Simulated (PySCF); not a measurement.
```xyz
2

P     0.0000    0.0000   -0.0450
H     0.0000    0.0000    1.3840
```

The calculation used PySCF, PBE0/pcseg-2, non-relativistic, at a bond length of 1.429 Å.

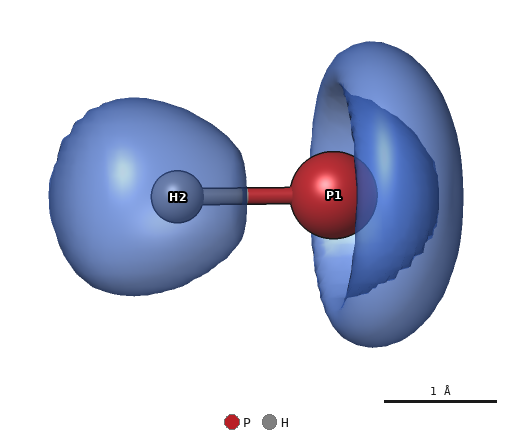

PH (triplet). Isosurface of the ELF at 0.9 (blue), seen from one side. Only the valence region is drawn (cores and ρ < 0.01 e/Å³ removed).

What do the ELF domains correspond to?

The surface consists of one region around a hydrogen nucleus and one ring or bowl of non-bonding electrons around P.

Values along some short contacts:
P–H (1.43 Å): the ELF climbs to about 1 towards the hydrogen, as it does in any bond to H.
